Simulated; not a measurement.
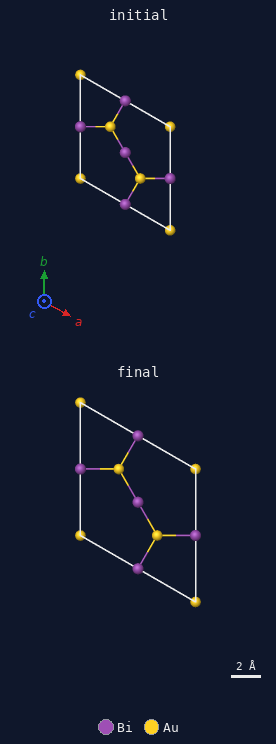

The structure of solid BiAu2 (a generated structure, set up in P6/mmm) (coarse preliminary run) before (top) and after (bottom) a relaxation, at one scale.

Style: ball-and-stick. Shown: the cell of the calculation, along the c axis.

Theory: DFT PBE, scalar-relativistic, plane waves, PAW. Settings: plane-wave cutoff 420 eV; k-point mesh 3 × 3 × 4; occupations gaussian; smearing width 0.1 eV; no spin polarisation; cell and atoms relaxed; force threshold 0.04 eV/Å; at most 70 steps.

Describe what moved and what it gained.

Answer. No atom moves by more than 0.005 Å relative to the cell. The volume changes by +98.7 %, with a = b 7.352 → 9.436 Å (+28.3 %), c 4.479 → 5.402 Å (+20.6 %). Among the contacts that change: Au–Bi 2.122 → 2.724 Å, Au–Bi 2.240 → 2.701 Å. The space group stays P6/mmm (No. 191). The energy falls by 3397 meV per atom in 8 accepted moves (10 points after the start). All forces vanish by symmetry, so only the cell relaxes. The pressure goes from 97.61 to −0.11 GPa. At 2 points the geometry stayed and the basis and grid were re-selected for the new cell (energy shift of 129 meV per atom at most each time).

The PBE cell relaxation behind this (9 atoms in its input) needed 2.3 min (wall time) on one thread of AMD EPYC 7B13 (Zen 3), with a peak memory of 0.81 GiB. The command was `dft run input.yaml --threads 1 --pin off --max-ram 2560MiB --backend cpu --events-out ev --progress --plain --runs-dir out`. The host was shared, and the program was a development build.
